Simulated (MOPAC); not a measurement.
# PM6-D3 run of CH3BrF2Sn (SMILES [CH3][Sn]([F])([F])[Br])

What is the vertical ionisation energy of CH3BrF2Sn at PM6-D3? 

Program for the calculation: MOPAC 23.2.5.

12 further runs of the same task are left out: 12 set aside as unsound or not needed.

### Step 1. The system as given

The species is CH3BrF2Sn (8 atoms), meant as a singlet with charge 0. As SMILES, `[CH3][Sn]([F])([F])[Br]`. The shape was relaxed beforehand at PM6-D3.

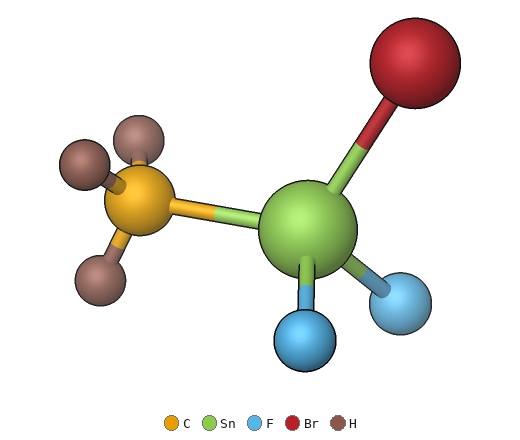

Viewed from a chosen angle; carbon amber, tin green, fluorine blue, bromine red, hydrogen brown.

### Step 2. The harmonic vibrations at PM6-D3

run.mop reads:

```
PM6-D3 THERMO(298,398,100) FORCE AUX(PRECISION=9) THREADS=1

[CH3][Sn]([F])([F])[Br]
C -0.957130 1 -0.251563 1 0.688530 1
Sn 0.732129 1 0.150519 1 -0.490721 1
F 2.323143 1 0.332970 1 0.656137 1
F 1.109172 1 -1.382199 1 -1.668958 1
Br 0.643201 1 2.119343 1 -1.896832 1
H -1.852824 1 -0.379962 1 0.079957 1
H -0.818824 1 -1.171907 1 1.261377 1
H -1.149398 1 0.549364 1 1.403341 1
```

Started as:

```
$ mopac run.mop
```

run.out:

```text
MOPAC v23.2.5
PM6-D3 CALCULATION RESULTS
[...]
           Empirical Formula: C H3 Sn F2 Br  =     8 atoms
      MOLECULAR POINT GROUP   :   Cs
[...]
 DIPOLE           X         Y         Z       TOTAL
 POINT-CHG.    -4.051    -0.847    -1.343     4.351
 HYBRID         0.298     0.056     0.089     0.316
 SUM           -3.752    -0.791    -1.254     4.035
          GRADIENT NORM =   0.05280
[...]
         ENERGY IS NOT MEANINGFULL. ZERO POINT ENERGY PRINTED
[...]
 FREQUENCY          -167.61         C 1 -- H 7         +34.1% (-99.9%)      0.1%
[...]
 FREQUENCY            31.85         C 1 -- Sn2         +30.4% (999.0%)      3.4%
[...]
 FREQUENCY          1252.86         C 1 -- H 8         +35.0% ( 55.3%)      2.3%
[...]
 FREQUENCY          2695.55         C 1 -- H 7         +66.4% ( 84.1%)     99.3%
[...]
 FREQUENCY          2701.08         C 1 -- H 6         +49.1% ( 72.3%)     96.8%
[...]
 FREQUENCY          2793.04         C 1 -- H 8         +34.0% ( 56.0%)     96.2%
[...]
   TEMP. (K)   PARTITION FUNCTION   H.O.F.    ENTHALPY  HEAT CAPACITY ENTROPY
                                   KCAL/MOL   CAL/MOLE    CAL/K/MOL  CAL/K/MOL
 298.00  VIB.     0.4952D+03                  3365.4039    18.2155    23.6239
         ROT.     0.5263D+06                   888.2803     2.9808    29.1597
         INT.     0.2607D+09                  4253.6842    21.1963    52.7836
         TRA.     0.3859D+28                  1480.4672     4.9680    42.4664
         TOT.                     -150.624    5734.1514    26.1643    95.2500
 298.00  VIB.     0.4952D+03                  3365.4039    18.2155    23.6239
         ROT.     0.5263D+06                   888.2803     2.9808    29.1597
[...]
           FORCE CONSTANT IN CARTESIAN COORDINATES (Millidynes/A)
    ATOM   CHEMICAL       X               Y               Z
   NUMBER   SYMBOL  FORCE CONSTANT  FORCE CONSTANT  FORCE CONSTANT
      1       C        4.440146        5.905882        5.875635
      2      Sn        4.275776        4.461499        3.863046
      3       F        0.539338        3.148008        0.115480
      4       F        0.535096        0.678520        2.589210
      5      Br        0.414595        0.423764        0.960334
      6       H        1.052779        3.637408        0.486893
      7       H        1.047126        1.403488        2.769223
      8       H        1.047912        1.192967        2.936202
[...]
 * JOB ENDED NORMALLY *
[...]
```

It took 0.14 s on 1 thread of Arm Neoverse V2, shared host.

### Step 3. The doublet cation: a single-point energy at PM6-D3

run.mop reads:

```
UHF DOUBLET 1SCF DISP CHARGE=1 PM6-D3 THREADS=1 AUX(PRECISION=6)


C     -0.957130 1    -0.251563 1     0.688530 1
Sn     0.732129 1     0.150519 1    -0.490721 1
F      2.323143 1     0.332970 1     0.656137 1
F      1.109172 1    -1.382199 1    -1.668958 1
Br     0.643201 1     2.119343 1    -1.896832 1
H     -1.852824 1    -0.379962 1     0.079957 1
H     -0.818824 1    -1.171907 1     1.261377 1
H     -1.149398 1     0.549364 1     1.403341 1
```

Started as:

```
$ mopac run.mop
```

run.out:

```text
MOPAC v23.2.5
PM6-D3 CALCULATION RESULTS
[...]
           Empirical Formula: C H3 Sn F2 Br  =     8 atoms
      MOLECULAR POINT GROUP   :   Cs
[...]
     SCF FIELD WAS ACHIEVED
[...]
                              SUM =         99.85161 KCAL/MOL = FINAL HEAT OF FORMATION
          TOTAL ENERGY            =      -1399.30066 EV
          ELECTRONIC ENERGY       =      -3301.33611 EV
          CORE-CORE REPULSION     =       1902.03545 EV
          COSMO AREA              =        140.21 SQUARE ANGSTROMS
          COSMO VOLUME            =        132.32 CUBIC ANGSTROMS
          IONIZATION POTENTIAL    =         16.904801 EV
          ALPHA SOMO LUMO (EV)    =        -16.907 -6.997
          BETA  SOMO LUMO (EV)    =        -16.905-10.354
          NO. OF ALPHA ELECTRONS  =         16
          NO. OF BETA  ELECTRONS  =         15
          MOLECULAR WEIGHT        =        251.6255         POINT GROUP:  Cs
[...]
                             CARTESIAN COORDINATES
   1    C       -0.957130000    -0.251563000     0.688530000
   2   Sn        0.732129000     0.150519000    -0.490721000
   3    F        2.323143000     0.332970000     0.656137000
   4    F        1.109172000    -1.382199000    -1.668958000
   5   Br        0.643201000     2.119343000    -1.896832000
   6    H       -1.852824000    -0.379962000     0.079957000
   7    H       -0.818824000    -1.171907000     1.261377000
   8    H       -1.149398000     0.549364000     1.403341000
           Empirical Formula: C H3 Sn F2 Br  =     8 atoms
      MOLECULAR POINT GROUP   :   Cs
[...]
              NET ATOMIC CHARGES AND DIPOLE CONTRIBUTIONS
  ATOM NO.   TYPE          CHARGE      No. of ELECS.   s-Pop       p-Pop       d-Pop
    1          C          -0.787831        4.7878     1.12078     3.66705
    2         Sn           1.628969        2.3710     1.07141     1.29962
    3          F          -0.456569        7.4566     1.97950     5.47706
    4          F          -0.453418        7.4534     1.97955     5.47387
    5         Br           0.393414        6.6066     1.97904     4.62387     0.00367
    6          H           0.216877        0.7831     0.78312
    7          H           0.241142        0.7589     0.75886
    8          H           0.217417        0.7826     0.78258
 DIPOLE           X         Y         Z       TOTAL
 POINT-CHG.    -4.615     4.119    -0.662     6.221
 HYBRID         0.417     0.342    -0.472     0.717
 SUM           -4.198     4.460    -1.135     6.229
[...]
                    (S**2)  =    0.752759
[...]
 * JOB ENDED NORMALLY *
[...]
```

It took 0.06 s on 1 thread of Arm Neoverse V2, shared host.

### Step 4. Summary of results

At PM6-D3:

```
                                          quantity                  value
                  run 2, PM6-D3: heat of formation        -150.6 kcal/mol
         run 2, PM6-D3: lowest harmonic wavenumber  168i cm⁻¹ (imaginary)
        run 2, PM6-D3: highest harmonic wavenumber              2793 cm⁻¹
                      doublet cation: total energy           -51.42335 Eh
        doublet cation: HOMO energy (over α and β)              -16.91 eV
                 doublet cation: dispersion energy           -4.30 kJ/mol
                 doublet cation: heat of formation          99.9 kcal/mol
                              doublet cation: ⟨S²⟩                  0.753
vertical ionisation energy (to the doublet cation)              10.862 eV
```

In words: The vertical ionisation energy comes to 10.86 eV (1048 kJ/mol). 1 mode is imaginary (lowest 168i cm⁻¹): a first-order saddle point.
